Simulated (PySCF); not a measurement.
## C$_{4}$H$_{7}$NS: NMR shielding calculation

The run: NMR shielding calculation of C$_{4}$H$_{7}$NS. Method and program: GIAO PBE0/pcSseg-1 NMR shielding, non-relativistic, gas phase (PySCF 2.14.0).

The geometry comes from this level: GFN2-xTB. Figures and captions count atoms from 1; the log counts them from 0 in places.

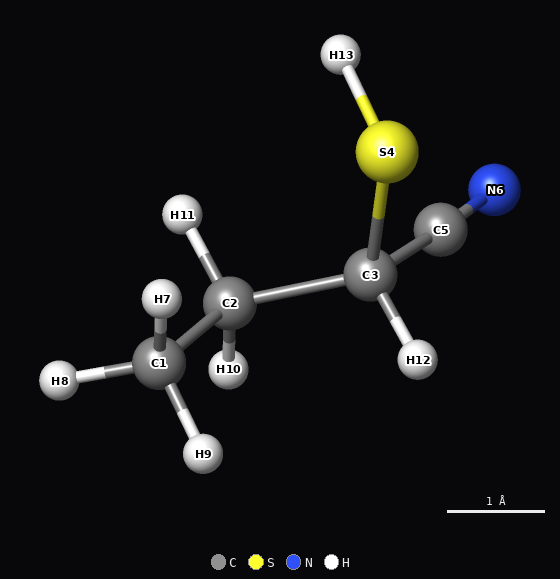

The structure (ball-and-stick view, seen at a tilt; atoms are numbered from 1 in the order of the input).

**Summary**

```tsv
quantity	value
outcome	converged
total energy	−609.123971 hartree
HOMO	−7.56 eV
LUMO	−0.32 eV
dipole moment	3.56 D
isotropic shielding, C	62.0 to 173.1 ppm
isotropic shielding, S	513.5 ppm
isotropic shielding, N	−36.2 ppm
isotropic shielding, H	29.1 to 31.1 ppm
hardware	1 CPU thread, shared host
wall time	16 s
peak memory	0.7 GiB
```

**Input**
```
{"job": {"kind": "nmr", "xc": "PBE0", "basis": "pcSseg-1"}, "charge": 0, "multiplicity": 1}
C     -1.569872     0.487303     0.497361
C     -0.559682    -0.108572    -0.472742
C      0.748588    -0.480305     0.230182
S      1.633747     0.991955     0.912404
C      1.656919    -1.158510    -0.655119
N      2.389343    -1.655080    -1.379243
H     -1.163719     1.377658     0.972254
H     -2.479198     0.760237    -0.031660
H     -1.823667    -0.231637     1.273441
H     -0.969824    -1.014740    -0.927120
H     -0.347682     0.601847    -1.275756
H      0.553651    -1.105874     1.106653
H      1.927007     1.536203    -0.268383
```

The first line tells a small driver script what to run in PySCF; the rest is the geometry in Å.

Launched with:
```bash
OMP_NUM_THREADS=1 python <driver script> task.json out
```

**Log**
```
coarse grid: 11376 points
cycle   1  E = -609.0265265670  dE =  6.395e-01  |g| = 4.812e-01  |ddm| = 3.240e+00
cycle   2  E = -608.8750876047  dE =  1.514e-01  |g| = 9.726e-01  |ddm| = 1.253e+00
cycle   3  E = -609.0818047632  dE = -2.067e-01  |g| = 1.313e-01  |ddm| = 8.255e-01
cycle   4  E = -609.0856909447  dE = -3.886e-03  |g| = 3.848e-02  |ddm| = 1.204e-01
cycle   5  E = -609.0860192406  dE = -3.283e-04  |g| = 8.206e-03  |ddm| = 4.073e-02
cycle   6  E = -609.0860363412  dE = -1.710e-05  |g| = 1.374e-03  |ddm| = 1.016e-02
cycle   7  E = -609.0860367141  dE = -3.730e-07  |g| = 3.654e-04  |ddm| = 1.766e-03
final grid: 105176 points
cycle   8  E = -609.1239570075  dE = -2.608e-05  |g| = 7.501e-03  |ddm| = 2.520e-02
cycle   9  E = -609.1239495676  dE =  7.440e-06  |g| = 9.194e-03  |ddm| = 1.560e-02
cycle  10  E = -609.1239712323  dE = -2.166e-05  |g| = 8.905e-04  |ddm| = 9.338e-03
cycle  11  E = -609.1239713848  dE = -1.525e-07  |g| = 4.267e-04  |ddm| = 1.069e-03
cycle  12  E = -609.1239714206  dE = -3.584e-08  |g| = 1.183e-04  |ddm| = 3.342e-04
cycle  13  E = -609.1239714236  dE = -2.954e-09  |g| = 2.448e-05  |ddm| = 9.048e-05
cycle  14  E = -609.1239714237  dE = -1.430e-10  |g| = 4.943e-06  |ddm| = 2.720e-05
```

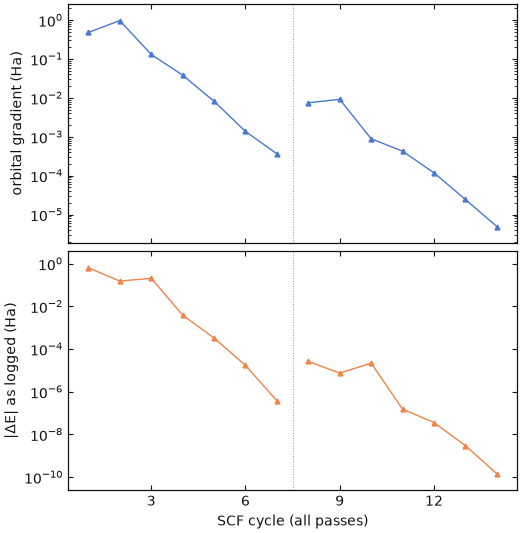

Convergence of the self-consistent field: orbital gradient and size of the energy change against the SCF cycle. The dotted line marks the change from a coarse to the final integration grid. The first 7 cycles use a coarse grid, the final grid takes over at cycle 8, and the field converges after 14 cycles in all.

```
converged SCF energy = -609.1239714237

GIAO shielding tensors (ppm)
atom      isotropic    diamagn.    paramagn.     s11        s22        s33       span
  0 C      173.095     246.410     -73.315    160.136    171.157    187.993     27.856
  1 C      151.142     247.419     -96.277    140.656    143.495    169.276     28.620
  2 C      153.848     248.651     -94.804    139.768    155.361    166.415     26.647
  3 S      513.466    1054.959    -541.493    325.480    415.802    799.115    473.635
  4 C       62.026     260.239    -198.212    -63.271    -50.293    299.643    362.915
  5 N      -36.186     339.773    -375.958   -197.499   -170.792    259.734    457.233
  6 H       29.698      29.199       0.499     24.281     30.742     34.071      9.790
  7 H       30.488      28.450       2.038     25.830     27.454     38.180     12.349
  8 H       31.064      29.414       1.650     26.628     28.608     37.956     11.328
  9 H       29.525      30.753      -1.228     24.281     28.800     35.494     11.212
 10 H       30.364      31.466      -1.102     26.439     29.751     34.902      8.462
 11 H       29.132      29.593      -0.461     25.563     26.904     34.930      9.367
 12 H       29.583      29.879      -0.297     23.541     27.535     37.672     14.131
```

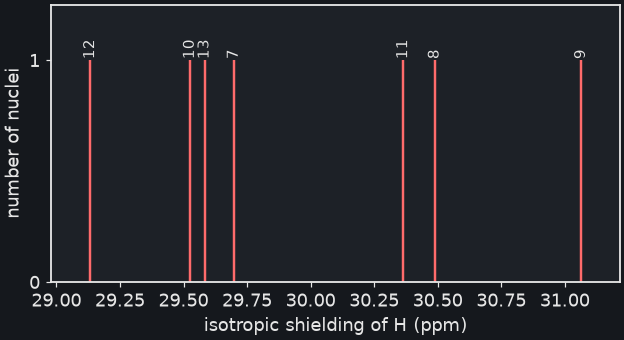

Isotropic shieldings of the hydrogen nuclei in this fixed geometry, labelled by atom number; shielding grows to the right, so chemical shift grows to the left. The least shielded is H12 (29.1 ppm), the most shielded H9 (31.1 ppm).

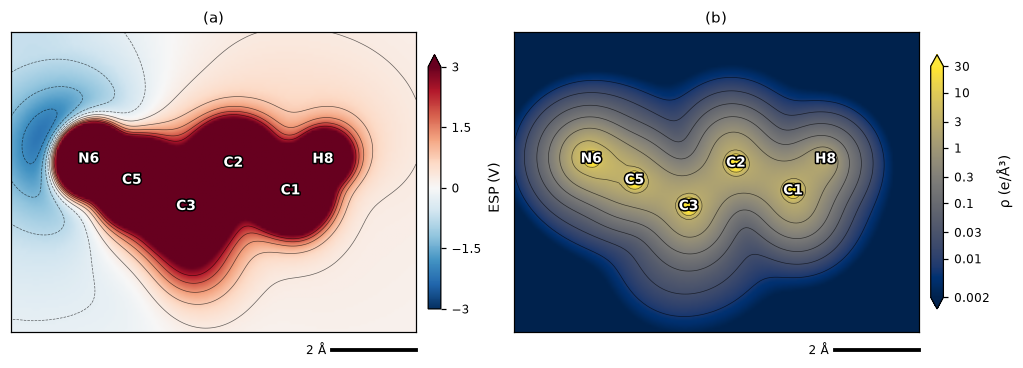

(a) electrostatic potential; (b) total electron density on the plane of atoms C2, C3 and C5. C–N (1.14 Å): ρ is about 3.6 e/Å³ halfway. C–H (1.09 Å): ρ at the midpoint is about 2 e/Å³. C–C (1.52 Å): ρ at the midpoint is about 1.6 e/Å³.

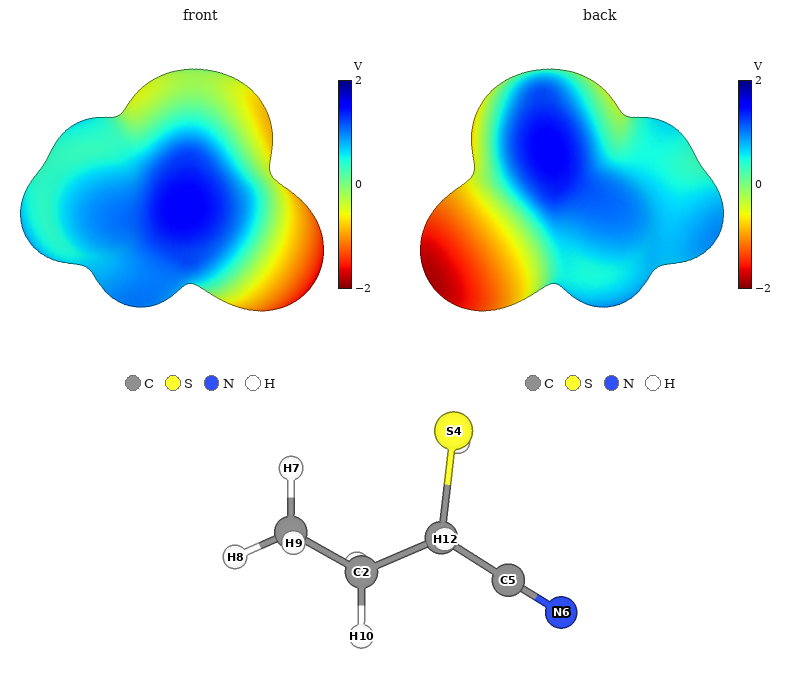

The molecular electrostatic potential painted on the density surface at 0.002 e/bohr³, seen at a tilt and from behind; the colour scale runs from red (negative) to blue (positive). The bare structure is drawn below in the same view. Its dipole moment is 3.56 D.

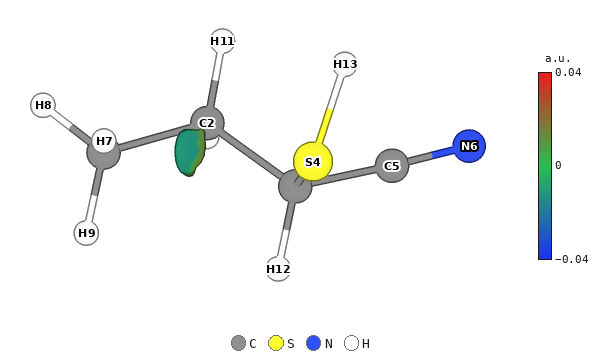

Non-covalent interaction (NCI) plot: the surface where the reduced density gradient is 0.4, for densities under 0.05 a.u., coloured by sign(λ₂)ρ; seen from the side.

Hardware used: one thread of Arm Neoverse V2. The machine was shared with other jobs.
